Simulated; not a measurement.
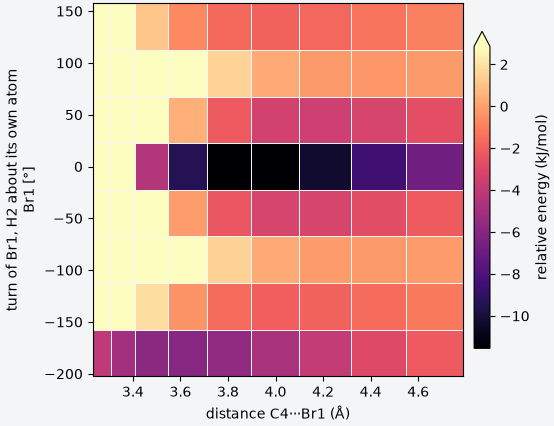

Energy landscape of the pair BrH···C₂H₂. 
- The turn is about an axis along (0.99, 0.15, 0.04) in the frame of the relaxed pair, normal to the line between the partners.
- The first coordinate is: distance C4···Br1; the second: turn of Br1, H2 about its own atom Br1.
- Grid: 9 × 8 points.
- Points are written as (first, second).
- Energies: kJ/mol, counted from the two partners far apart, frozen as in the relaxed pair, each in its own basis (no counterpoise correction).
- Energies and slopes of some neighbouring points disagree (a jump in structure or state, or too coarse a mesh).
- All numbers below come from an electronic-structure code, RKS BHLYP-D4/def2-TZVPD.

In the figure: one coloured cell a grid point, one colour for all values above the top of the scale. 

### Describe this landscape.

The lowest grid point is at (3.994 Å, 0°), −11.5 kJ/mol from the two partners far apart, frozen as in the relaxed pair, each in its own basis (no counterpoise correction). Some other grid points that lie below all their computed neighbours, which need not make them true minima: (3.623 Å, −180°) (5.5 kJ/mol higher). The highest grid point, (3.269 Å, 90°), lies 27.3 kJ/mol above the lowest.

The values on the grid:

```tsv
second ↓, first →	3.269	3.345	3.470	3.623	3.799	3.994	4.204	4.430	4.669
135	6.1	3.8	1.1	−0.7	−1.7	−1.9	−1.7	−1.4	−1.0
90	15.8	12.0	7.4	3.8	1.5	0.3	−0.2	−0.3	−0.2
45	15.6	10.7	4.9	0.5	−2.2	−3.3	−3.5	−3.2	−2.7
0	9.8	3.1	−4.4	−9.4	−11.5	−11.5	−10.3	−8.6	−6.8
−45	14.1	9.4	3.9	−0.1	−2.3	−3.2	−3.2	−2.7	−2.1
−90	15.4	11.7	7.2	3.7	1.5	0.3	−0.1	−0.2	−0.1
−135	7.7	5.0	1.8	−0.4	−1.6	−2.0	−1.9	−1.5	−1.2
−180	−4.0	−5.0	−5.8	−6.0	−5.6	−4.8	−3.8	−2.9	−2.2
```

Time for the 72 points that were run: 8.8 min on 1 thread of Arm Neoverse V1, on a shared host.
